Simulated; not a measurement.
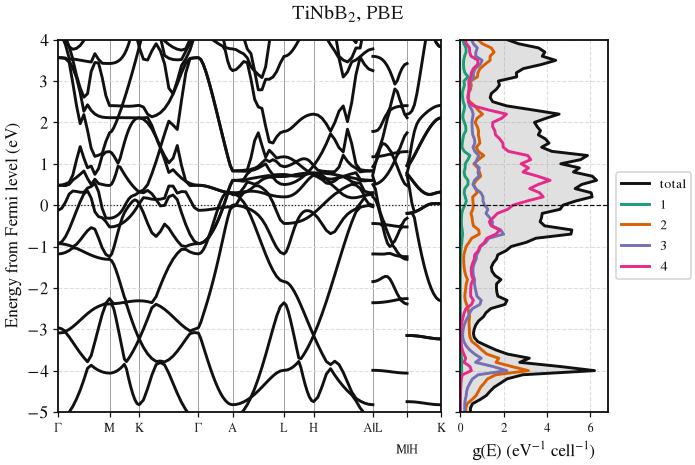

Band structure and density of states. Energies are counted from the Fermi level. The partial curves are projected on Löwdin-orthogonalised atomic shells.

The material is TiNbB₂, space group P6/mmm, 4 atoms in the cell; a = 3.85 Å, b = 3.85 Å, c = 5.01 Å, α = 90.00°, β = 90.00°, γ = 120.00°.

Method: DFT PBE, scalar-relativistic, plane waves, PAW, no spin polarisation, 12×12×10 k mesh, 420 eV cutoff, Gaussian smearing of 0.1 eV.

Q: Assign each number in the legend. The candidates: B 2p, B 2s, Nb 4d, Ti 3d.

A: 1 is B 2s; 2 is B 2p; 3 is Nb 4d; 4 is Ti 3d.

Q: Is there a gap at the Fermi level?

A: A metal: bands cross the Fermi level along this path.

The structure is an invented one, so it need not be a known or stable phase. The run has no spin polarisation, and a density of states this high at the Fermi level may favour a magnetic state.

The PBE single point behind this (4 atoms in its input) needed 2.2 min (wall time) on one thread of Intel Xeon at 2.5 GHz (Skylake/Cascade Lake), with a peak memory of 0.51 GiB. The host was shared, so the time is rough. The program was a development build.
